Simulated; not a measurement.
# Ga3As2P (zincblende [001] superlattice): band gap by G0W0 on PBEsol

How far does one-shot GW move the PBEsol gap of Ga3As2P (zincblende [001] superlattice)?

Calculated with an electronic-structure code; PBEsol, then G0W0 on it, plane waves, PAW.

### 1. The starting structure

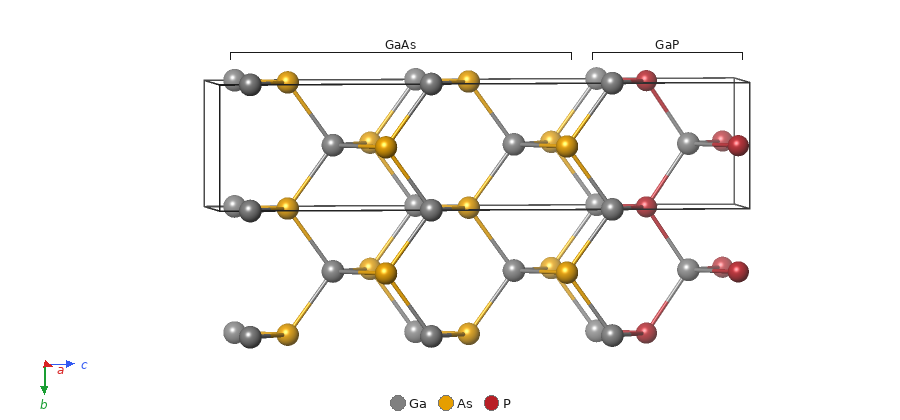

The cell as given, from the side, with the c axis across the page (gallium grey, arsenic orange, phosphorus red). 1×2×1 cells are drawn. Some periodic images of atoms are drawn too.

The cell holds 12 atoms: 6 Ga, 4 As and 2 P. Its edges and angles: a = 3.953 Å, b = 3.953 Å, c = 16.719 Å, α = 90.0°, β = 90.0°, γ = 90.0°. It derives from GaAs. Regions: GaAs, 8 atoms (4 Ga and 4 As); GaP, 4 atoms (2 Ga and 2 P). The structure's axis is c.

The structure was relaxed with PBEsol. The runs that relaxed it are not among those shown.

The logs state that the PAW files were generated under PBE.

### 2. The PBEsol band structure

Levels along a band path and on the mesh show where this functional puts the band edges.

This step: DFT, PBEsol, plane waves, PAW; PAW set soft_1.

input.yaml

```yaml
crystal:
  lattice:
    - [3.9526667531, 0.0, 0.0]
    - [0.0, 3.9526667531, 0.0]
    - [0.0, 0.0, 16.7187632196]
  atoms:
    - { symbol: Ga, position: [0.0, 0.0, 0.0395351084] }
    - { symbol: As, position: [0.5, 0.0, 0.1249220021] }
    - { symbol: Ga, position: [0.5, 0.5, 0.2101910291] }
    - { symbol: As, position: [0.0, 0.5, 0.2956087313] }
    - { symbol: Ga, position: [0.0, 0.0, 0.381024283] }
    - { symbol: As, position: [0.5, 0.0, 0.4664398346] }
    - { symbol: Ga, position: [0.5, 0.5, 0.5518575369] }
    - { symbol: As, position: [0.0, 0.5, 0.6371265638] }
    - { symbol: Ga, position: [0.0, 0.0, 0.7225134575] }
    - { symbol: P, position: [0.5, 0.0, 0.8017342396] }
    - { symbol: Ga, position: [0.5, 0.5, 0.881024283] }
    - { symbol: P, position: [0.0, 0.5, 0.9603143264] }
kpoints:
  mp_grid: { grid: [6, 6, 2] }
  band_path:
    path:
      - [[0.0, 0.0, 0.0], [0.0, 0.5, 0.0], [0.5, 0.5, 0.0], [0.0, 0.0, 0.0], [0.0, 0.0, 0.5], [0.0, 0.5, 0.5], [0.5, 0.5, 0.5], [0.0, 0.0, 0.5]]
      - [[0.0, 0.5, 0.0], [0.0, 0.5, 0.5]]
      - [[0.5, 0.5, 0.0], [0.5, 0.5, 0.5]]
    npoints: 10
hamiltonian:
  xc: pbesol
  pseudopotentials: { kind: paw, paw: { folder: soft_1 }, xc_functional: pbe }
scf:
  occupations: { method: fermi_dirac, width: 0.02 }
  n_extra_bands: 8
output:
  eigenvalues: true
  write_density: true
  write_potential: true
  elf: true
  volumetric_format: npy
```

Run with:

```
$ dft run input.yaml --threads 2 --pin off --max-ram 73728MiB --backend cuda --events-out ev --progress --plain --runs-dir out --devices 1 --max-vram 13GiB
```

Numbers of over 12 decimals in the logs are rounded to 6 here.

Log:

```text
scf.n_extra_bands = 8 over 74 filled bands (N_el = 148.0): the run solves 82 bands
GPUs: using 1 of 1 available (devices: 1).
Engine: dft, x86_64-unknown-linux-gnu
Pseudopotentials: kind: paw
Pseudopotential: Ga, paw, valence charge 13, recommended cutoff 420 eV (normal), soft_1/Ga.paw
Pseudopotential: As, paw, valence charge 15, recommended cutoff 420 eV (normal), soft_1/As.paw
Pseudopotential: P, paw, valence charge 5, recommended cutoff 420 eV (normal), soft_1/P.paw
Functional definition: PBEsol
  exchange = pbesol_x
  correlation = pbesol_c
device memory: the entry about to start is reckoned to put 4.3 GiB on a device that reports 28.4 GiB free (of which the cap on the GPU budget leaves the run 13.0 GiB)
GPU FFT provider: cuFFT
GPU libraries: cuBLAS 13.8.2, cuFFT 12.4.0, cuSOLVER 12.3.4
Crystal: 12 atoms, lattice volume = 261.207 Å³
Basis set: ecut = 420 eV, 5143 PW (Γ)
Bands: 82, of which v1, the nominal top of the filled ones, is band 74 counted from 1 (73 counted from 0)
Symmetry: 8 space group operations
Space group: P-4m2 (ITA 115), of the structure as read, at distance tolerance 6.4e-5 Å
k-points: 20 of 72
Non-local potential: Ga, projectors of the file, l = 0: 2, l = 1: 2, l = 2: 3, l = 3: 1
Non-local potential: As, projectors of the file, l = 0: 2, l = 1: 2, l = 2: 3, l = 3: 1
Non-local potential: P, projectors of the file, l = 0: 2, l = 1: 2, l = 2: 1
PAW form: soft (Blöchl's): semilocal exchange-correlation on the pseudo side does not see the compensation charge
PAW frozen core: Ga, regenerated for the run's functional, and the local potential with it (the file was generated under x = pbe(κ = 0.804, μ = 0.219515), c = pbe(β = 0.066725))
PAW frozen core: As, regenerated for the run's functional, and the local potential with it (the file was generated under x = pbe(κ = 0.804, μ = 0.219515), c = pbe(β = 0.066725))
PAW frozen core: P, regenerated for the run's functional, and the local potential with it (the file was generated under x = pbe(κ = 0.804, μ = 0.219515), c = pbe(β = 0.066725))
PAW one-centre angular grid: Ga, 590 points (default); XC on 64 Gauss nodes
PAW one-centre angular grid: As, 590 points (default); XC on 64 Gauss nodes
PAW one-centre angular grid: P, 110 points (default); XC on 64 Gauss nodes
Initial density: superposition of atomic densities (chi_scale 0.1, normalization cell, long waves kept (reshape's long-wave potential 0.59 eV rms))
Initial wavefunctions: pseudopotential atomic-orbital guess
GPU buffer pool allocated for 87480 grid points (all kernels)
GPU transforms: local potential and band sums: pruned to the plane-wave sphere, on 27×27×120
Functional: x = pbesol(κ = 0.804, μ = 0.123457), c = pbesol(β = 0.046)
SCF iter   1: F=—  HF=-43196.630377 eV  |F-HF|=—  |Δ(HF+E_count)|=         —  Δρ=4.44e-2  dr2=6.23e0  ethr=3.10e-3  ⟨swp⟩=6.8  Hψ=6494  notcnv=0
preconditioner: auto → Resta (q_TF=auto, 2.482 Å⁻¹)  ε∞=4.2  [insulator: Δε(μ)=0.299 eV  Ē_g=13.282 eV  σ=0.020 eV  W_gap=1.00  n_scr=76 (ndim 8)  ℏωp=23.9 eV  f_vac=0.000  D(μ)=0.00/eV (n_scr^D=0)  ε∞_Penn≈4.2]
SCF iter   2: F=—  HF=-43195.740871 eV  |F-HF|=—  |Δ(HF+E_count)|=   8.90e-1  Δρ=2.48e-2  dr2=1.12e0  ethr=3.10e-3  ⟨swp⟩=2.5  Hψ=2123  notcnv=0  defer=48
SCF iter   3: F=—  HF=-43195.524847 eV  |F-HF|=—  |Δ(HF+E_count)|=   2.16e-1  Δρ=9.64e-3  dr2=2.73e-1  ethr=7.54e-4  ⟨swp⟩=2.4  Hψ=2097  notcnv=0  defer=57
SCF iter   4: F=—  HF=-43195.480758 eV  |F-HF|=—  |Δ(HF+E_count)|=   4.41e-2  Δρ=2.14e-3  dr2=1.37e-2  ethr=1.85e-4  ⟨swp⟩=3.1  Hψ=2601  notcnv=0  defer=59
SCF iter   5: F=—  HF=-43195.480608 eV  |F-HF|=—  |Δ(HF+E_count)|=   1.50e-4  Δρ=1.12e-3  dr2=3.28e-3  ethr=9.24e-6  ⟨swp⟩=2.8  Hψ=3111  notcnv=0  defer=59
SCF iter   6: F=—  HF=-43195.480135 eV  |F-HF|=—  |Δ(HF+E_count)|=   4.73e-4  Δρ=4.08e-4  dr2=6.65e-4  ethr=2.22e-6  ⟨swp⟩=2.0  Hψ=2759  notcnv=0  defer=59
SCF iter   7: F=—  HF=-43195.480357 eV  |F-HF|=—  |Δ(HF+E_count)|=   2.23e-4  Δρ=1.13e-4  dr2=5.50e-5  ethr=4.49e-7  ⟨swp⟩=2.0  Hψ=3061  notcnv=0  defer=59
SCF iter   8: F=—  HF=-43195.480863 eV  |F-HF|=—  |Δ(HF+E_count)|=   5.06e-4  Δρ=4.32e-5  dr2=4.23e-6  ethr=3.71e-8  ⟨swp⟩=2.0  Hψ=3102  notcnv=0  defer=59
SCF iter   9: F=—  HF=-43195.480873 eV  |F-HF|=—  |Δ(HF+E_count)|=   9.82e-6  Δρ=1.02e-5  dr2=2.47e-7  ethr=2.86e-9  ⟨swp⟩=2.0  Hψ=3061  notcnv=0  defer=59
SCF iter  10: F=—  HF=-43195.480873 eV  |F-HF|=—  |Δ(HF+E_count)|=   3.75e-7  Δρ=4.84e-6  dr2=5.00e-8  ethr=6.76e-11  ⟨swp⟩=11.3  Hψ=6791  notcnv=0
SCF iter  11: F=-43195.480873 eV  HF=-43195.480873 eV  |F-HF|=4.79e-9  |Δ(HF+E_count)|=   5.46e-8  Δρ=1.72e-6  dr2=6.10e-9  ethr=3.38e-11  ⟨swp⟩=3.6  Hψ=4667  notcnv=0
SCF 1 converged in 11 iterations: F = -43195.480873 eV  dr2 = 6.10e-9
  greatest PAW one-centre occupation: 0.999 electrons in one spin orbital (limit 2), on the As atom at site 3 (counted from 0), in its partial waves of l = 2
device memory: the entry about to start is reckoned to put 3.6 GiB on a device that reports 28.2 GiB free (of which the cap on the GPU budget leaves the run 13.0 GiB)
NSCF: frozen V_eff on 93 k-points
SCF converged after 11 iterations
Free energy (F): -43195.480873 eV
Harris-Foulkes:  -43195.480873 eV  (|F-HF|=4.79e-9)
Internal energy: -43195.480873 eV  (E = F + TS)
E sigma→0 (E₀):  -43195.480873 eV
Fermi energy:    8.018432 eV
--- Per-component energies (eV) ---
  E_band       = -1416.121502
  E_kinetic    = 1200.937412
  E_local      = -20136.686684  (includes V_loc(G=0)·N_el)
  E_nonlocal   = -2054.709169
  E_hartree    = 11620.489955
  E_xc         = -801.859731
  E_vxc        = -754.264521  (∫ρ·V_xc dr)
  E_paw        = -20684.200019  (= ΣΔE_a)
  E_vpaw       = -2912.380584  (= ΣTr[D̂ρ^β])
  E_aug_tail   = -0.001227  (compensation charges beyond the density's cutoff)
  E_ewald      = -12348.587199
  E_core_change = 9.135788  (= ΣΔE_core)
  E_smearing   = -0.000000  (= −TS)
  E_closure    = 0.000000  (closes the sum)
  Σ components = -43195.480873   (vs F -43195.480873, Δ=0.00e0)
--- Band table (eV; the first three rows and the last of 20) ---
  k-point 0: bands = [... 70 lower, 6.6390, 7.5626, 7.5993, 7.5993, 8.4220, 8.8130, 8.8721, 9.1601, ... 4 higher]
  k-point 1: bands = [... 70 lower, 7.1257, 7.1257, 7.3695, 7.3695, 8.7662, 8.8555, 9.3466, 9.4082, ... 4 higher]
  k-point 2: bands = [... 70 lower, 6.6996, 6.7171, 6.8781, 7.4928, 9.1371, 9.5911, 9.7050, 9.7111, ... 4 higher]
  k-point 19: bands = [... 70 lower, 4.6266, 4.6551, 4.7039, 4.7039, 9.4356, 9.4356, 9.5872, 9.5872, ... 4 higher]
```

Wall time 11 s (1 × NVIDIA H100 80GB HBM3 (shared by 6 runs) with 2 threads of AMD EPYC 7R13 (Zen 3), shared host); peak memory 1.1 GiB; 13 s of CPU time.

Numbers from this step:

- filled bands: 74
- gap: 0.8228 eV
- valence top at: Γ
- conduction bottom at: Γ
- least direct gap: 0.8228 eV

Over mesh and path the gap is 0.823 eV, direct, at k = Γ.

The electronic bands at the labelled points (eV, zero at the top of the highest nominally filled band):

```csv
point,band 71,band 72,band 73,band 74,band 75,band 76,band 77,band 78
Γ,-0.96,-0.04,0.00,0.00,0.82,1.21,1.27,1.56
X,-1.06,-1.05,-1.02,-1.01,1.66,1.66,1.74,1.74
M,-2.72,-2.72,-2.72,-2.72,1.37,1.37,1.60,1.60
Γ,-0.96,-0.04,0.00,0.00,0.82,1.21,1.27,1.56
Z,-0.47,-0.47,-0.23,-0.23,1.17,1.26,1.75,1.81
R,-1.06,-1.05,-1.01,-1.01,1.09,1.09,2.40,2.41
A,-2.97,-2.94,-2.90,-2.90,1.84,1.84,1.99,1.99
Z,-0.47,-0.47,-0.23,-0.23,1.17,1.26,1.75,1.81
jump to X,-1.06,-1.05,-1.02,-1.01,1.66,1.66,1.74,1.74
R,-1.06,-1.05,-1.01,-1.01,1.09,1.09,2.40,2.41
jump to M,-2.72,-2.72,-2.72,-2.72,1.37,1.37,1.60,1.60
A,-2.97,-2.94,-2.90,-2.90,1.84,1.84,1.99,1.99
```

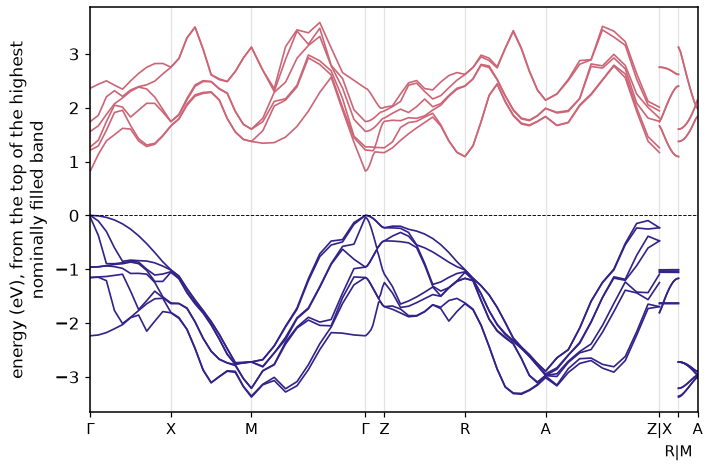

Electronic bands along the path; lines of filled and empty bands in two colours.

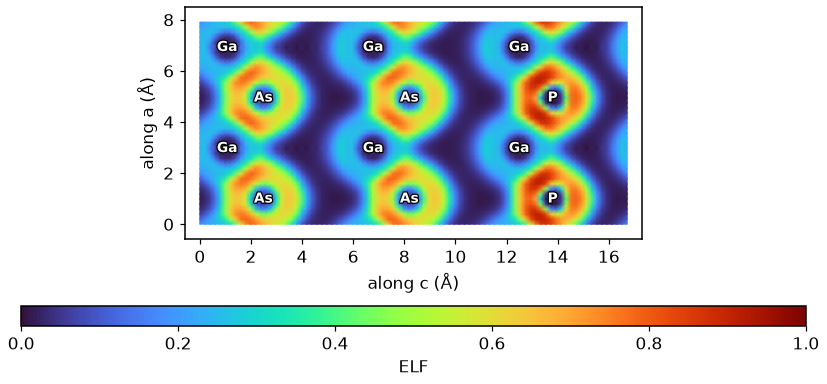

ELF in the ca plane at fractional y = 0.000, with atoms of Ga and As and P within 0.2 Å of it. It is the smooth field of the valence electrons, not physical close to the nuclei. The map starts off the cell's origin, so that atoms lie inside it.

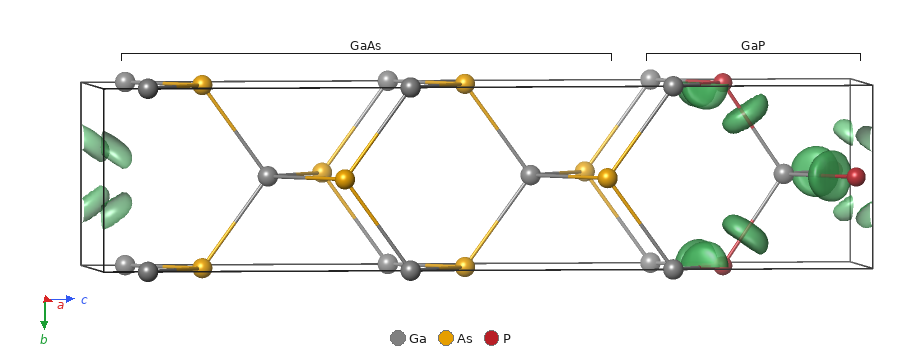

Surface of ELF = 0.83.

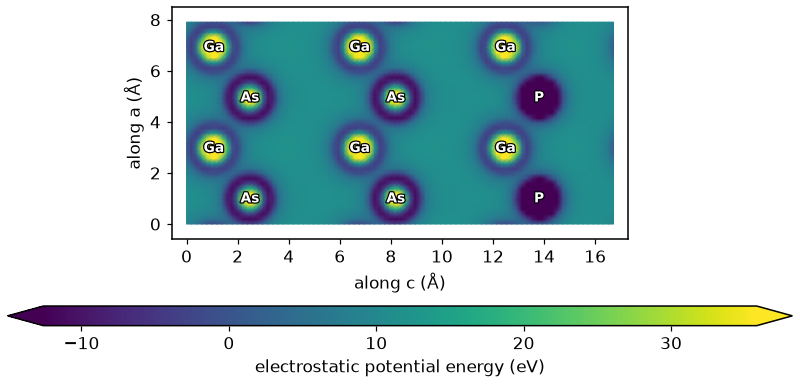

Electrostatic potential energy in the ca plane at fractional y = 0.000, with atoms of Ga and As and P within 0.2 Å of it. With pseudopotentials it is smooth inside the atoms' cores, unlike the true potential. The map starts off the cell's origin, so that atoms lie inside it.

(Continued in part 2 of 2.)

[Paths, hosts, dates, memory and timing lines, banners, echoed tables and standing remarks are left out of the program output.]

[Logs are printed without paths, hosts, clocks, repeated set-up lines and the standing remarks that a program may print on its own settings, such as how far it seeks lower states.]

[Runs of the session that timed out or met a known fault of the program may be left out.]

[Cells called generated may have been cut or substituted from an entry of the Crystallography Open Database or the Materials Project.]

[Hosts, paths, dates, database ids (printed as entryN), source tags and the programs' standing remarks are cut or masked in the printed files.]

[Where an RPA ε∞ is given, it is that of the G0W0 mesh and is not shown converged in it. Names of k-points follow the symmetry that the program found, which can be lower than the space group named. Band edges on a path are those of the sampled points; other points can move an edge, and change direct to indirect where valleys lie close.]

[Hybrid gaps are those of their k-mesh and are not shown converged in it.]
